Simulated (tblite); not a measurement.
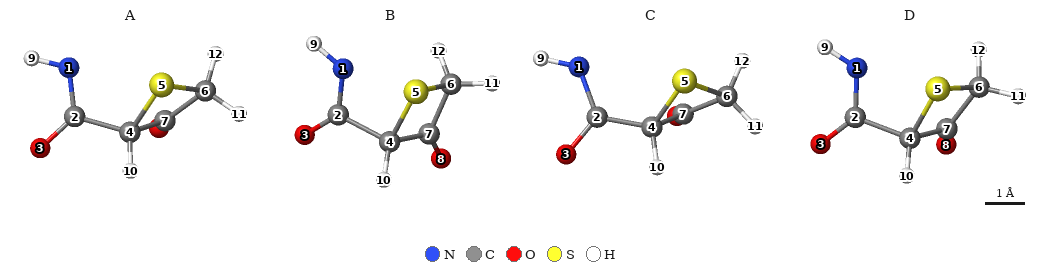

4 geometries from one relaxation of C$_{4}$H$_{4}$NO$_{2}$S (multiplicity 2), in shuffled order. A ball-and-stick model, seen at a tilt.

The calculation used GFN2-xTB geometry optimisation, gas phase in tblite. 

### Order the frames from highest to lowest energy.

C, A, D, B. They are steps 0, 20, 25, 67, at +35.6 kcal/mol, +9.40 kcal/mol, +4.47 kcal/mol relative to the last. The largest move after the best rigid fit is that of O8, 1.35 Å. By element the largest moves are O 1.35 Å, H 1.21 Å, N 0.85 Å, C 0.56 Å, S 0.36 Å. Among the contacts that change: N1–S5 3.185 → 2.236 Å, N1–C2 1.434 → 1.306 Å, C2–C4 1.477 → 1.579 Å, C2–O3 1.278 → 1.207 Å. Among the angles between lasting bonds that change: N1–C2–C4 121.1° → 104.0°, C2–C4–S5 115.0° → 98.6°, N1–C2–O3 120.5° → 131.8°. Groups turn about C2–C4 by about 35°. After 67 geometry steps the energy has fallen by 35.6 kcal/mol. Cost: 0.61 s on 1 thread of Arm Neoverse N1, with other jobs on the host.
